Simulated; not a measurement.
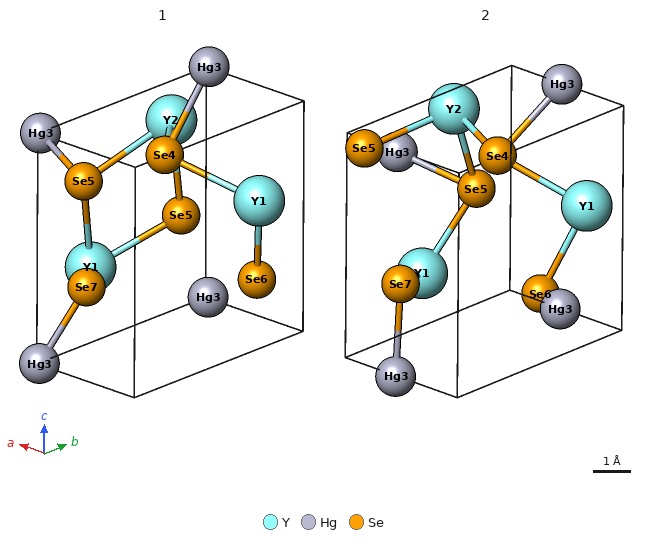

Two geometries of solid Y$_{2}$HgSe$_{4}$ (built on the K2PdCl4-123 type type), drawn at one scale. One is the start of a relaxation, the other its converged end. Style: ball-and-stick. Shown: the cell of the calculation, reduced to other axes, from a free direction. Lengths and directions refer to the drawn axes.

Method: DFT, PBEsol, plane waves, PAW. (plane-wave cutoff 420 eV; k-point mesh 4 × 4 × 6; occupations fermi dirac; smearing width 0.05 eV; no spin polarisation; cell and atoms relaxed; force threshold 0.01 eV/Å; at most 120 steps)

Which of the two is the end point?

Answer. Structure 2 is the relaxed one. Case: shaken. The atom that moves furthest relative to the cell is Hg3 (1.73 Å along −a). By element the largest moves are Hg 1.73 Å, Se 1.33 Å, Y 1.12 Å. The volume changes by +10.7 %, with a 3.625 → 4.197 Å (+15.8 %), b 6.826 → 6.715 Å (−1.6 %), c 6.907 → 6.714 Å (−2.8 %), α 90.9° → 90.0°, β 90.3° → 90.0°, γ 91.0° → 90.0°. Near-neighbour distances that change, for instance: Y1–Se5 3.049 → 4.936 Å, Y1–Se6 3.079 → 4.936 Å, Hg3–Se5 4.499 → 2.699 Å, Y2–Se4 3.196 → 4.936 Å. New bonds form, among them: Hg3–Se5 (another periodic image) (4.50 → 2.70 Å), Hg3–Se6 (another periodic image) (4.32 → 2.70 Å). Bonds break, among them: Hg3–Se5 (2.80 → 3.94 Å), Hg3–Se6 (2.69 → 3.94 Å), Y1–Se5 (3.05 → 4.94 Å), Y1–Se6 (3.08 → 4.94 Å). Among the angles between lasting bonds that change: Se5–Y1–Se6 110.2° → 173.9°, Se4–Y2–Se7 116.1° → 173.9°, Se4–Hg3–Se7 173.7° → 131.3°. The space group (tolerance 0.01 Å) goes from P1 (No. 1) to P-4 (No. 81). After 13 accepted moves (15 points after the start) the energy has fallen by 328 meV per atom. The largest force component goes from 1.5 to 0.0017 eV/Å. Pressure: 0.07 GPa at the start and 0.00 GPa at the end. At 2 points the geometry stayed and the basis and grid were re-selected for the new cell (energy shift of 1.0 meV per atom at most each time). Cost: 3.7 min on 4 threads of Arm Neoverse V2, on a shared host, peak memory 0.84 GiB.
